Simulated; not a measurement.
# Li2HgF4 (built on the sites of a database entry of Cs2HgF4): a soft mode frozen in

Aim: this structure of Li2HgF4 (built on the sites of a database entry of Cs2HgF4) is to be tested for unstable modes, and one is followed downhill.

Main program and level: unnamed code; DFT PBEsol, scalar-relativistic, plane waves, PAW.

The structure was built from a prototype and need not be the compound's stable phase.

## (1) The structure

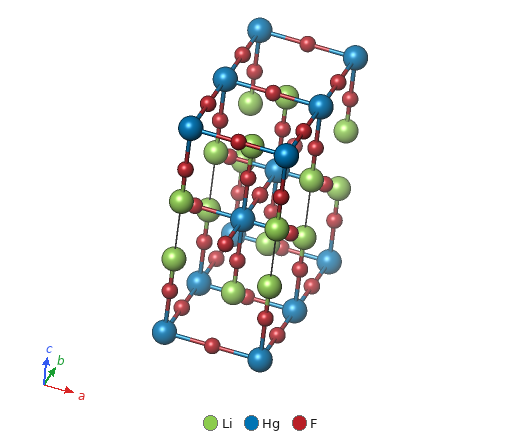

The starting structure, seen from a free direction (lithium green, mercury blue, fluorine red). 1×2×1 cells are drawn. This picture shows the conventional cell, with its axes. Some periodic images of atoms are drawn too.

## (2) Linear response at the zone centre

The cell comes from relaxations at this level that are not shown. The zone centre is the only wavevector solved here; it holds the modes that light can see, as far as symmetry allows. The response to a homogeneous field gives the Born charges and the dielectric tensor.

File input.yaml:

```yaml
crystal:
  lattice:
    - [-2.2698744399, 2.2698744399, 5.4223198673]
    - [2.2698744399, -2.2698744399, 5.4223198673]
    - [2.2698744399, 2.2698744399, -5.4223198673]
  atoms:
    - { symbol: Li, position: [0.3590037198, 0.3590037198, 0.0] }
    - { symbol: Li, position: [0.6409962802, 0.6409962802, 0.0] }
    - { symbol: Hg, position: [0.0, 0.0, 0.0] }
    - { symbol: F, position: [0.2024518664, 0.2024518664, 0.0] }
    - { symbol: F, position: [0.7975481336, 0.7975481336, 0.0] }
    - { symbol: F, position: [0.0, 0.5, 0.5] }
    - { symbol: F, position: [0.5, 0.0, 0.5] }
kpoints:
  mp_grid: { grid: [8, 8, 8] }
hamiltonian:
  xc: pbesol
scf:
  occupations: { method: fixed }
output:
  eigenvalues: true
phonons:
  method: dfpt
  dielectric: true
  rigid_motions: translations
```

Started as:

```sh
> dft run input.yaml --threads 8 --pin off --max-ram 14336MiB --backend cpu --events-out ev --progress --plain --runs-dir out
```

Numbers of over 12 decimals in the logs are rounded to 6 here.

The program printed:

```text
Engine: dft, aarch64-unknown-linux-gnu
Pseudopotentials: kind: paw
Pseudopotential: Li, paw, valence charge 3, recommended cutoff 420 eV (normal), Li.paw
Pseudopotential: Hg, paw, valence charge 20, recommended cutoff 420 eV (normal), Hg.paw
Pseudopotential: F, paw, valence charge 7, recommended cutoff 420 eV (normal), F.paw
Functional definition: PBEsol
  exchange = pbesol_x
  correlation = pbesol_c
Crystal: 7 atoms, lattice volume = 111.750 Å³
Basis set: ecut = 420 eV, 2195 PW (Γ), exchange–correlation on 90×90×90 points (8 copies of the dense FFT grid, shifted against one another)
Bands: 34, of which v1, the nominal top of the filled ones, is band 27 counted from 1 (26 counted from 0)
Symmetry: 16 space group operations
k-points: 260 of 512 (irreducible under 1 space group operation, time reversal used)
Non-local potential: Li, projectors of the file, l = 0: 3, l = 1: 2, l = 2: 1
Non-local potential: Hg, projectors of the file, l = 0: 3, l = 1: 2, l = 2: 2, l = 3: 1
Non-local potential: F, projectors of the file, l = 0: 2, l = 1: 2, l = 2: 1
PAW form: soft (Blöchl's): semilocal exchange-correlation on the pseudo side does not see the compensation charge
PAW frozen core: Hg, regenerated for the run's functional, and the local potential with it (the file was generated under x = pbe(κ = 0.804, μ = 0.219515), c = pbe(β = 0.066725))
PAW frozen core: F, regenerated for the run's functional, and the local potential with it (the file was generated under x = pbe(κ = 0.804, μ = 0.219515), c = pbe(β = 0.066725))
PAW one-centre angular grid: Li, 110 points (default); XC on 64 Gauss nodes
PAW one-centre angular grid: Hg, 590 points (default); XC on 64 Gauss nodes
PAW one-centre angular grid: F, 110 points (default); XC on 64 Gauss nodes
Initial density: superposition of atomic densities (neutral atoms: chi_scale 0, normalization atom), corrected by the library's trained network
Initial wavefunctions: pseudopotential atomic-orbital guess
Functional: x = pbesol(κ = 0.804, μ = 0.123457), c = pbesol(β = 0.046)
SCF iter   1: F=—  HF=-17278.294836 eV  |F-HF|=—  |Δ(HF+E_count)|=         —  Δρ=1.19e-2  dr2=9.88e-2  ethr=1.77e-3  ⟨swp⟩=4.9  Hψ=30742  notcnv=0  defer=1288
preconditioner: auto → Resta (q_TF=auto, 2.417 Å⁻¹)  ε∞=3.6  [insulator: Δε(μ)=1.676 eV  Ē_g=14.147 eV  n_scr=32 (ndim 8)  ℏωp=22.8 eV  f_vac=0.295  ε∞_Penn≈3.6]
SCF iter   2: F=—  HF=-17278.268965 eV  |F-HF|=—  |Δ(HF+E_count)|=   2.59e-2  Δρ=2.91e-3  dr2=4.55e-3  ethr=1.83e-4  ⟨swp⟩=2.0  Hψ=16394  notcnv=0  defer=1293
SCF iter   3: F=—  HF=-17278.267961 eV  |F-HF|=—  |Δ(HF+E_count)|=   1.00e-3  Δρ=9.91e-4  dr2=8.40e-4  ethr=8.42e-6  ⟨swp⟩=2.0  Hψ=13619  notcnv=0  defer=1299
SCF iter   4: F=—  HF=-17278.267862 eV  |F-HF|=—  |Δ(HF+E_count)|=   9.89e-5  Δρ=2.25e-4  dr2=6.59e-5  ethr=1.55e-6  ⟨swp⟩=2.0  Hψ=14676  notcnv=0  defer=1299
SCF iter   5: F=—  HF=-17278.267862 eV  |F-HF|=—  |Δ(HF+E_count)|=   2.97e-7  Δρ=1.63e-4  dr2=2.30e-5  ethr=1.22e-7  ⟨swp⟩=2.0  Hψ=12532  notcnv=0  defer=685
SCF iter   6: F=—  HF=-17278.267862 eV  |F-HF|=—  |Δ(HF+E_count)|=   6.61e-8  Δρ=4.73e-5  dr2=1.96e-6  ethr=4.26e-8  ⟨swp⟩=2.0  Hψ=13264  notcnv=0  defer=665
SCF iter   7: F=—  HF=-17278.267937 eV  |F-HF|=—  |Δ(HF+E_count)|=   7.49e-5  Δρ=1.01e-5  dr2=1.68e-7  ethr=3.63e-9  ⟨swp⟩=2.3  Hψ=12457  notcnv=0  defer=665
SCF iter   8: F=—  HF=-17278.267937 eV  |F-HF|=—  |Δ(HF+E_count)|=   2.06e-7  Δρ=1.82e-6  dr2=7.14e-9  ethr=3.11e-10  ⟨swp⟩=2.3  Hψ=13055  notcnv=0  defer=665
SCF iter   9: F=—  HF=-17278.267937 eV  |F-HF|=—  |Δ(HF+E_count)|=   8.58e-9  Δρ=3.68e-7  dr2=3.36e-10  ethr=1.32e-11  ⟨swp⟩=2.1  Hψ=13280  notcnv=0  defer=665
SCF iter  10: F=-17278.267937 eV  HF=-17278.267937 eV  |F-HF|=4.00e-11  |Δ(HF+E_count)|=  1.67e-10  Δρ=1.18e-7  dr2=2.75e-11  ethr=1.00e-12  ⟨swp⟩=11.8  Hψ=49147  notcnv=0
SCF 1 converged in 10 iterations: F = -17278.267937 eV  dr2 = 2.75e-11
  greatest PAW one-centre occupation: 1.000 electrons in one spin orbital (limit 2), on the Hg atom at site 2 (counted from 0), in its partial waves of l = 0
NSCF: frozen V_eff on 3 k-points
DFPT response loops at Γ: preconditioner auto → none (the input reference at scf.mixing.eps_inf says where Resta's filter doesn't serve); β = 0.50; Broyden in place of MSR1
SCF converged after 10 iterations
Free energy (F): -17278.267937 eV
Harris-Foulkes:  -17278.267937 eV  (|F-HF|=4.00e-11)
Internal energy: -17278.267937 eV  (E = F + TS)
E sigma→0 (E₀):  -17278.267937 eV
Fermi energy:    2.165526 eV
--- Per-component energies (eV) ---
  E_band       = -929.009990
  E_kinetic    = 1467.479516
  E_local      = -7112.436009  (includes V_loc(G=0)·N_el)
  E_nonlocal   = 310.177277
  E_hartree    = 2912.628817
  E_xc         = -551.600400
  E_vxc        = -690.639710  (∫ρ·V_xc dr)
  E_paw        = -10614.583271  (= ΣΔE_a)
  E_vpaw       = -728.857727  (= ΣTr[D̂ρ^β])
  E_aug_tail   = 0.009051  (compensation charges beyond the density's cutoff)
  E_ewald      = -3690.441339
  E_core_change = 0.498422  (= ΣΔE_core)
  E_smearing   = -0.000000  (= −TS)
  E_closure    = -0.000000  (closes the sum)
  Σ components = -17278.267937   (vs F -17278.267937, Δ=0.00e0)
--- Band table (eV; the first three rows and the last of 260) ---
  k-point 0: bands = [... 23 lower, 0.1366, 0.1366, 0.2677, 0.2677, 3.8734, 8.2831, 9.8974, 10.7517, ... 3 higher]
  k-point 1: bands = [... 23 lower, 0.1139, 0.2112, 0.3035, 0.6876, 4.2082, 8.3510, 9.9960, 10.7488, ... 3 higher]
  k-point 2: bands = [... 23 lower, 0.1793, 0.3821, 0.8562, 1.3236, 5.1434, 8.4756, 9.8320, 10.3811, ... 3 higher]
  k-point 259: bands = [... 23 lower, -0.1925, 0.0425, 0.5663, 0.5663, 4.3592, 7.8453, 8.5098, 11.3664, ... 3 higher]
--- Phonons (Γ-DFPT): 9 representative perturbations + reference, on 260 of 512 k-points (Σ response iterations 35) ---
  k mesh reduced under 1 symmetry operation, with k and −k counted as one. Each operation leaves every solved perturbation unchanged. A smaller set is not considered because the run solves the response to a homogeneous field
  ASR residual: 1.552e-4 → 0.000e0 eV/Å²; symmetrization residual: 3.427e-6 eV/Å²
  ASR residual per site (eV/Å²): 1.32e-4 1.32e-4 9.56e-6 1.55e-4 1.55e-4 8.91e-5 8.91e-5
  Γ frequencies (cm⁻¹): -245.47 -245.47 -175.96 -175.96 -97.06 -97.06 -32.71 0.00 0.00 0.00 83.23 110.37 110.37 115.60 115.60 290.45 347.25 403.23 403.23 622.15 644.14
  ε∞ (high-frequency dielectric tensor):
        2.652687     0.000000     0.000000
        0.000000     2.652687     0.000000
       -0.000000    -0.000000     2.233118
  softest optical mode at Γ: -245.47 cm⁻¹; the repairs (sum rule, projections) moved no ω² at Γ by more than (2.83 cm⁻¹)²
  Born effective charges Z* (e; rows j = field, columns β = displacement):
    site 0:
         1.08389    0.00000   -0.00000
         0.00000    1.08389   -0.00000
        -0.00000   -0.00000    1.23124
    site 1:
         1.08389    0.00000    0.00000
         0.00000    1.08389    0.00000
        -0.00000   -0.00000    1.23124
    site 2:
         2.41186    0.00000   -0.00000
         0.00000    2.41186   -0.00000
         0.00000    0.00000    2.28513
    site 3:
        -0.80051    0.00000    0.00000
         0.00000   -0.80051    0.00000
        -0.00000   -0.00000   -1.68390
    site 4:
        -0.80051    0.00000   -0.00000
         0.00000   -0.80051    0.00000
         0.00000   -0.00000   -1.68390
    site 5:
        -2.03335    0.00000    0.00000
         0.00000   -0.94528    0.00000
        -0.00000   -0.00000   -0.68991
    site 6:
        -0.94528    0.00000    0.00000
         0.00000   -2.03335    0.00000
        -0.00000    0.00000   -0.68991
  Z* charge neutrality: 1.314e-4 e pre-enforcement
  k-mesh period / interband length: 36.3 Å / 1.18 Å = 30.76 at k = (0.1250, -0.1250, 0.1250), direct gap 3.356 eV — 14 or more, which is no proof of convergence
  optical modes at Γ without the LO–TO term, one row a degenerate level:
      ω (cm⁻¹)  modes    IR ((D/Å)²/amu)
       -245.47      2            18.4368
       -175.96      2             0.0000
        -97.06      2             3.0489
        -32.71      1             0.0000
         83.23      1             2.0463
        110.37      2             0.0000
        115.60      2             0.0482
        290.45      1             0.0341
        347.25      1             0.0000
        403.23      2            10.7506
        622.15      1            16.6418
        644.14      1             0.0000
  optical modes at Γ + LO–TO along q̂ = [1.0000, 0.0000, 0.0000]:
      ω (cm⁻¹)  modes    IR ((D/Å)²/amu)
       -245.47      1             9.2184
       -175.96      2             0.0000
       -159.17      1             1.4051
        -97.06      1             1.5245
[...]
optical modes at Γ + LO–TO along q̂ = [0.0000, 1.0000, 0.0000]:
      ω (cm⁻¹)  modes    IR ((D/Å)²/amu)
[...]
optical modes at Γ + LO–TO along q̂ = [0.0000, 0.0000, 1.0000]:
      ω (cm⁻¹)  modes    IR ((D/Å)²/amu)
       -245.47      2            18.4368
       -175.96      2             0.0000
        -97.06      2             3.0489
        -32.71      1             0.0000
        110.37      2             0.0000
        115.60      2             0.0482
        139.63      1             1.0463
        290.85      1             0.0220
        347.25      1             0.0000
        403.23      2            10.7506
        644.14      1             0.0000
        730.95      1            17.6539
```

It took 4.8 min on 8 threads of Arm Neoverse V1, shared host; peak memory 3.7 GiB.

In the SCF lines HF is the Harris–Foulkes energy and dr2 the Hartree energy of the density residual, in eV; the loop may stop once dr2 is under the threshold and the program's other checks hold. Hψ counts applications of the Hamiltonian.

Numbers from this step:

| Property | Result |
| --- | --- |
| gap on the k-mesh | 1.708 eV |
| volume per atom | 15.96 Å³ |
| sum-rule residual before enforcement | 1.55e-4 eV/Å² |
| miss of the charge sum rule | 1.31e-4 e |
| point group | 4/mmm |
| highest optical mode at the zone centre (no LO-TO term) | 644.1 cm⁻¹ |
| lowest optical zone-centre mode | -245.5 cm⁻¹ |
| mean high-frequency dielectric constant | 2.513 |
| largest Born charge (third of the trace) | 2.370 e |
| top of the zone-centre spectrum with the field | 731.0 cm⁻¹ |

Without the LO-TO term. Patterns of degenerate modes are one choice out of their space. The modes at Γ (shares of kinetic energy by element, %) (negative means imaginary):

| mode | frequency (cm⁻¹) | symmetry | Li % | Hg % | F % |
| --- | --- | --- | --- | --- | --- |
| 1 | -245.5 | Eu | 57 | 0 | 42 |
| 2 | -245.5 | Eu | 57 | 0 | 42 |
| 3 | -176.0 | Eg | 91 | 0 | 9 |
| 4 | -176.0 | Eg | 91 | 0 | 9 |
| 5 | -97.1 | Eu | 7 | 1 | 92 |
| 6 | -97.1 | Eu | 7 | 1 | 92 |
| 7 | -32.7 | B2u | 0 | 0 | 100 |
| 8 | 0.0 | acoustic | 5 | 69 | 26 |
| 9 | 0.0 | acoustic | 5 | 69 | 26 |
| 10 | 0.0 | acoustic | 5 | 69 | 26 |
| 11 | 83.2 | A2u | 1 | 13 | 86 |
| 12 | 110.4 | Eg | 9 | 0 | 91 |
| 13 | 110.4 | Eg | 9 | 0 | 91 |
| 14 | 115.6 | Eu | 31 | 23 | 46 |
| 15 | 115.6 | Eu | 31 | 23 | 46 |
| 16 | 290.4 | A2u | 35 | 18 | 47 |
| 17 | 347.2 | A1g | 25 | 0 | 75 |
| 18 | 403.2 | Eu | 0 | 6 | 94 |
| 19 | 403.2 | Eu | 0 | 6 | 94 |
| 20 | 622.1 | A2u | 60 | 0 | 40 |
| 21 | 644.1 | A1g | 75 | 0 | 25 |

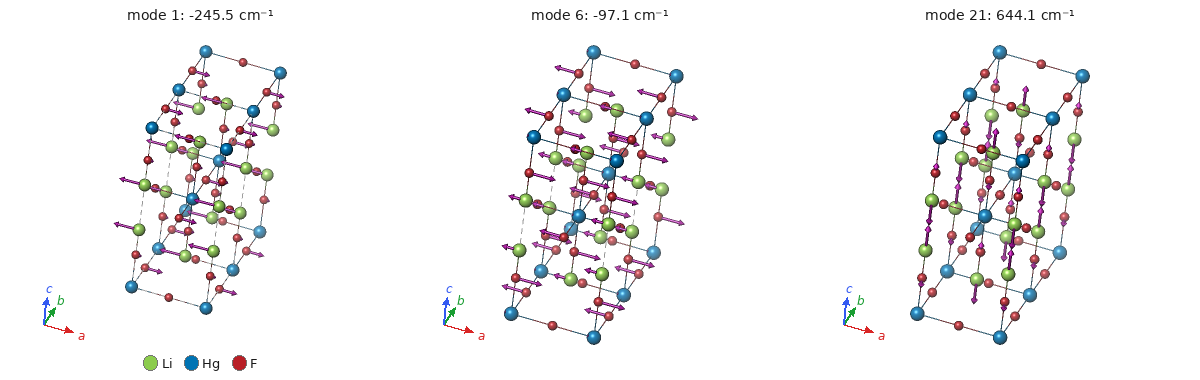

Displacement patterns of modes 1, 6 and 21 at Γ; arrows are exaggerated. 1×2×1 conventional cells are drawn. Some periodic images of atoms are drawn too.

Before it was imposed, the acoustic sum rule was missed by 1.6e-4 eV/Å² and the charge sum rule by 1.3e-4 e. Small misses are needed for a sound result but don't prove that mesh and cutoff are converged. The lowest optical mode is imaginary, 245.5i cm⁻¹, so the energy falls along it.

## (3) The mode frozen in, largest atomic shift 0 Å

The mode followed lies at Γ with frequency 176.0i cm⁻¹ and is 2-fold degenerate, one of the unstable modes though not the softest. At small amplitude the distorted cell has space group no. 2 by a symmetry search on the positions. The undistorted cell that holds it gives the zero of energy on the same k mesh.

input.yaml, as its differences from that of step 2:

```diff
@@ -18,8 +18,6 @@
 scf:
-  occupations: { method: fixed }
+  occupations: { method: gaussian, width: 0.02 }
 output:
+  forces: true
+  stress: true
   eigenvalues: true
-phonons:
-  method: dfpt
-  dielectric: true
-  rigid_motions: translations
```

The program printed:

```text
[...]
Crystal: 7 atoms, lattice volume = 111.750 Å³
Basis set: ecut = 420 eV, 2195 PW (Γ), exchange–correlation on 90×90×90 points (8 copies of the dense FFT grid, shifted against one another)
Bands: 34, of which v1, the nominal top of the filled ones, is band 27 counted from 1 (26 counted from 0)
Symmetry: 16 space group operations
[...]
k-points: 59 of 512
[...]
k-point 0: bands = [... 23 lower, 0.1365, 0.1365, 0.2676, 0.2676, 3.8734, 8.2830, 9.8972, 10.7517, ... 2 higher]
  k-point 1: bands = [... 23 lower, 0.1139, 0.2111, 0.3035, 0.6876, 4.2082, 8.3509, 9.9958, 10.7488, ... 2 higher]
  k-point 2: bands = [... 23 lower, 0.1792, 0.3821, 0.8562, 1.3236, 5.1434, 8.4754, 9.8320, 10.3810, ... 2 higher]
  k-point 58: bands = [... 23 lower, -0.1925, 0.0424, 0.5663, 0.5663, 4.3592, 7.8452, 8.5096, 11.3664, ... 2 higher]
[key lines of the parts left out:]
SCF converged after 8 iterations
Free energy (F): -17278.267937 eV
Fermi energy:    3.019671 eV
P = ⅓ Tr σ = 0.0027 GPa (0.027 kbar)
```

Elapsed: 2 s, on 8 threads; peak memory 0.62 GiB.

This step gave:

* pressure: 0.002662 GPa
* energy from the undistorted cell: 0 meV/atom

At this level the gap is 1.71 eV on the k-mesh of the self-consistent run, which can miss the band edges.

## (4) The mode frozen in, largest atomic shift 0.6 Å

The atoms are moved along the unstable eigenvector, the largest shift by 0.6 Å, with the cell fixed.

input.yaml, the sections that differ from step 3:

```yaml
crystal:
  lattice:
    - [-2.2698744399, 2.2698744399, 5.4223198673]
    - [2.2698744399, -2.2698744399, 5.4223198673]
    - [2.2698744399, 2.2698744399, -5.4223198673]
  atoms:
    - { symbol: Li, position: [0.2451921013, 0.2918118986, -0.1810034396] }
    - { symbol: Li, position: [0.7548078987, 0.7081881014, 0.1810034396] }
    - { symbol: Hg, position: [0.0, 0.0, 0.0] }
    - { symbol: F, position: [0.1811468963, 0.189873891, -0.0338829456] }
    - { symbol: F, position: [0.8188531037, 0.810126109, 0.0338829456] }
    - { symbol: F, position: [0.0, 0.5, 0.5] }
    - { symbol: F, position: [0.5, 0.0, 0.5] }
# kpoints, hamiltonian, scf, output: as in step 3
```

The program printed:

```text
[...]
Crystal: 7 atoms, lattice volume = 111.750 Å³
Basis set: ecut = 420 eV, 2195 PW (Γ), exchange–correlation on 90×90×90 points (8 copies of the dense FFT grid, shifted against one another)
Bands: 34, of which v1, the nominal top of the filled ones, is band 27 counted from 1 (26 counted from 0)
Symmetry: 2 space group operations
[...]
k-points: 260 of 512
[...]
k-point 0: bands = [... 23 lower, 0.0367, 0.1064, 0.1453, 0.1948, 3.8030, 8.5486, 9.8164, 10.8437, ... 2 higher]
  k-point 1: bands = [... 23 lower, 0.0622, 0.0886, 0.2321, 0.5913, 4.1325, 8.6095, 9.9332, 10.8695, ... 2 higher]
  k-point 2: bands = [... 23 lower, 0.1152, 0.2523, 0.7510, 1.2189, 5.0532, 8.7130, 9.9992, 10.3174, ... 2 higher]
  k-point 259: bands = [... 23 lower, -0.2125, -0.0541, 0.4388, 0.4767, 4.3409, 7.8686, 8.6182, 11.4710, ... 2 higher]
[key lines of the parts left out:]
SCF converged after 8 iterations
Free energy (F): -17278.523588 eV
Fermi energy:    2.932781 eV
P = ⅓ Tr σ = -0.4737 GPa (-4.737 kbar)
```

Elapsed: 7.3 s, on 8 threads; peak memory 1 GiB.

This step gave:

- pressure: -0.4737 GPa
- gap on the k-mesh: 1.741 eV
- energy from the undistorted cell: -36.52 meV/atom

The energy, extrapolated to zero smearing, is -36.52 meV/atom against the undistorted cell.

The run ends at a pressure of -0.47 GPa, with forces up to 0.46 eV/Å.

## (5) Energy along the mode, all amplitudes (two of the runs are shown above)

An imaginary frequency means negative curvature, so the energy should fall and then rise again as anharmonic terms take over.

Numbers from this step:

```
depth at the lowest point sampled  : 36.52 meV/atom
largest atomic shift at that point : 0.6 Å
```

The energy from the parent by largest atomic shift:

| largest atomic shift (Å) | energy from the parent (meV/atom) |
| --- | --- |
| 0.000 | 0 |
| 0.040 | -0.198 |
| 0.080 | -0.789 |
| 0.140 | -2.40 |
| 0.220 | -5.83 |
| 0.320 | -12.0 |
| 0.450 | -22.4 |
| 0.600 | -36.5 |

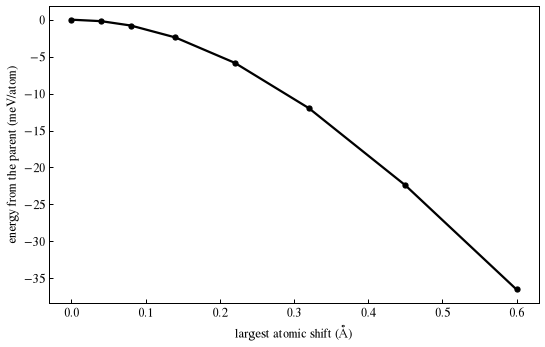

Energy from the parent against largest atomic shift.

Displacement at unit largest shift by atom:

| atom | x (Å) | y (Å) | z (Å) | size |
| --- | --- | --- | --- | --- |
| Li1 | -0.508 | -0.861 | 0.000 | 1.000 |
| Li2 | 0.508 | 0.861 | 0.000 | 1.000 |
| Hg3 | 0.000 | 0.000 | 0.000 | 0.000 |
| F4 | -0.095 | -0.161 | 0.000 | 0.187 |
| F5 | 0.095 | 0.161 | 0.000 | 0.187 |
| F6 | 0.000 | 0.000 | 0.000 | 0.000 |
| F7 | 0.000 | 0.000 | 0.000 | 0.000 |

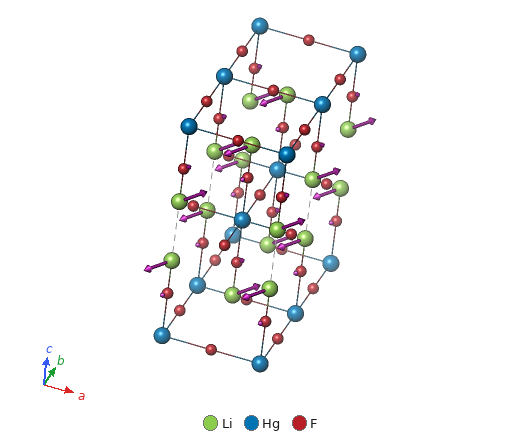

Displacement at unit largest shift as arrows, the longest 1.000 Å. 1×2×1 conventional cells are drawn. Some periodic images of atoms are drawn too.

The lowest of the steps tried is the last one, at 0.6 Å, 36.5 meV/atom below the parent; the bottom of the well need not coincide with a step.

(Continued in part 2 of 3.)

[Logs are printed without paths, hosts, clocks, repeated set-up lines and the standing remarks that a program may print on its own settings, such as how far it seeks lower states.]

[Hosts, paths, dates, database ids (printed as entryN), source tags and the programs' standing remarks are cut or masked in the printed files.]
